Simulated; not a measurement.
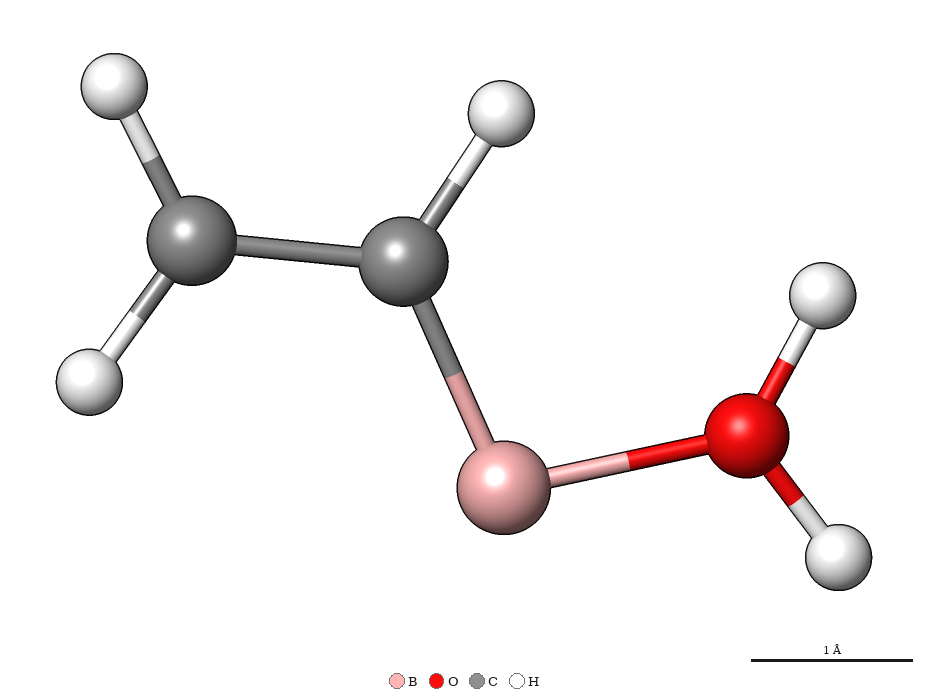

Ball-and-stick drawing of a structure. Every bond is drawn as one stick, whatever its order.

The geometry was computed by an optimisation with PBE0-D4/def2-TZVP. No frequency run is at hand to confirm it as a minimum.

Describe the molecule.

It has 9 atoms: 2 carbon, 5 hydrogen, 1 boron and 1 oxygen (C2H5BO). The point group is Cs. All atoms lie on one plane. Coordination: 1 B bent; 1 O trigonal planar; 2 C trigonal planar.

The parts below concern this one geometry. Atoms keep their numbers from picture to picture.

## Shape

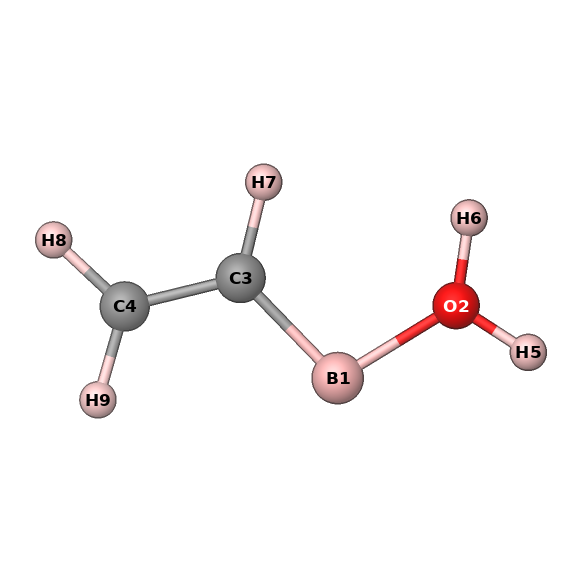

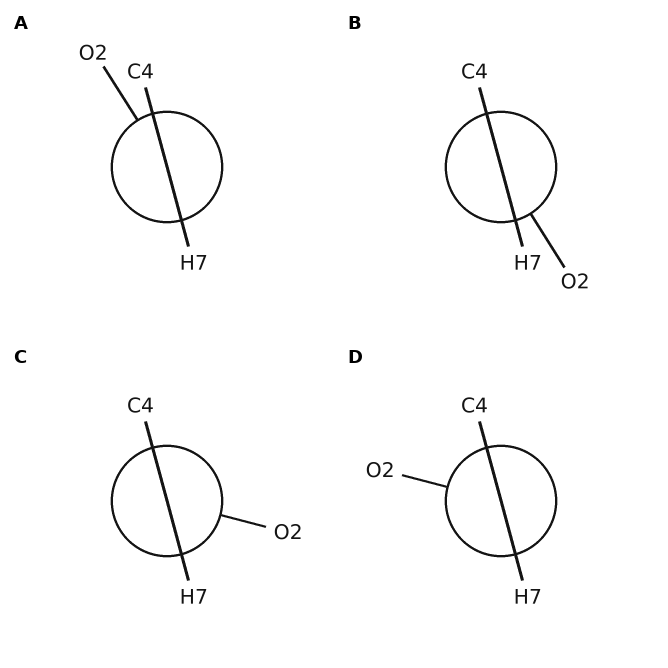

Depth is shown by fading: the farther an atom, the more it takes the colour of the background. Bonds that would overlap in a projection are set slightly apart. No frequency run is at hand to confirm it as a minimum.

Question: Which Newman projection shows the view along C3–B1, with C3 in front?

Answer: B. The torsion angle C4–C3–B1–O2 is 180°, antiperiplanar (anti).

## Electronic properties

No frequency run is at hand to confirm it as a minimum. Properties computed with RKS PBE0-D4/def2-TZVPP.

Question: What is the LUMO energy (Kohn–Sham orbital)?

Answer: −1.18 eV.

Question: Give the HOMO energy (Kohn–Sham orbital) at this level.

Answer: −4.41 eV.

Question: Give the dispersion correction at this level.

Answer: −10.8 kJ/mol.

## Dipole moment

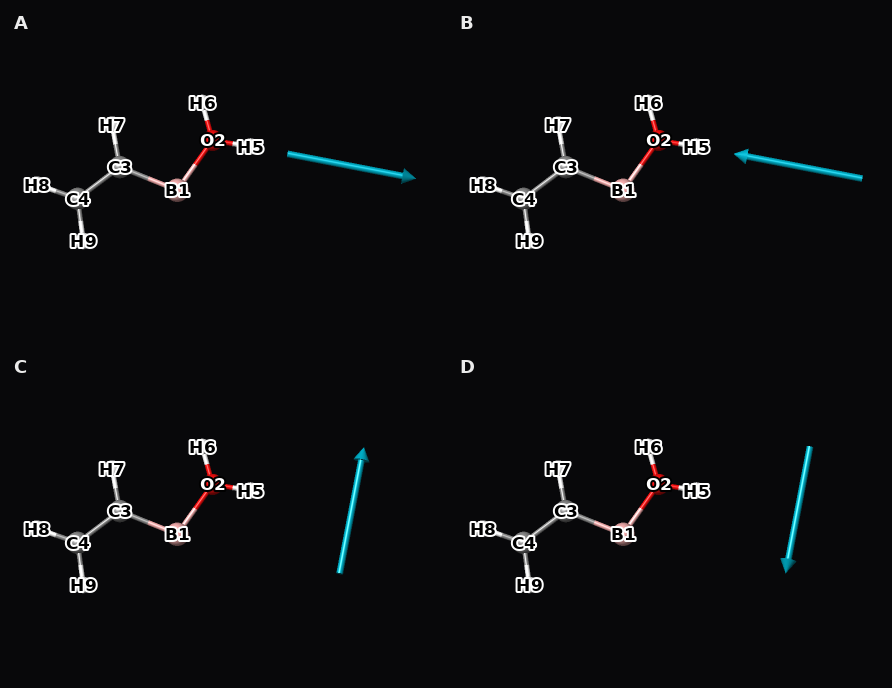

The same molecule four times, each with an arrow. No frequency run is at hand to confirm it as a minimum. Level of theory: RKS PBE0-D4/def2-TZVP.

Question: Which arrow points along the dipole moment, from the negative to the positive end?

Answer: C. The dipole moment is 4.74 D; it points from the side of H9 to the side of H6 (the outermost atoms at the two ends).

## Charges

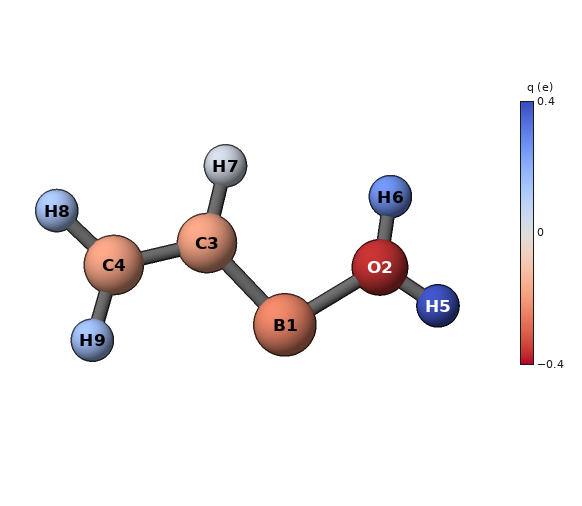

Atoms are coloured by their Mulliken charges. No frequency run is at hand to confirm it as a minimum. Method: RKS PBE0-D4/def2-TZVP.

Give the Mulliken charges atom by atom.

```json
{"atom": "B1", "value (e)": "−0.23"}
{"atom": "O2", "value (e)": "−0.36"}
{"atom": "C3", "value (e)": "−0.18"}
{"atom": "C4", "value (e)": "−0.18"}
{"atom": "H5", "value (e)": "0.38"}
{"atom": "H6", "value (e)": "0.26"}
{"atom": "H7", "value (e)": "0.03"}
{"atom": "H8", "value (e)": "0.13"}
{"atom": "H9", "value (e)": "0.15"}
```

Mulliken values depend strongly on the basis set and can even reverse the polarity of a bond.

Wall times with 9 atoms in the input: PBE0-D4/def2-TZVPP, 2.7 s; PBE0-D4/def2-TZVP, 29 s. They ran on 2 threads of Arm Neoverse V2. Launch command: `dft run in.yaml --threads 2 --pin off --events-out ev --progress --plain --max-ram 4352MiB`. This isn't a like-for-like benchmark. The hosts were shared, so the times are rough. The program was a development build.
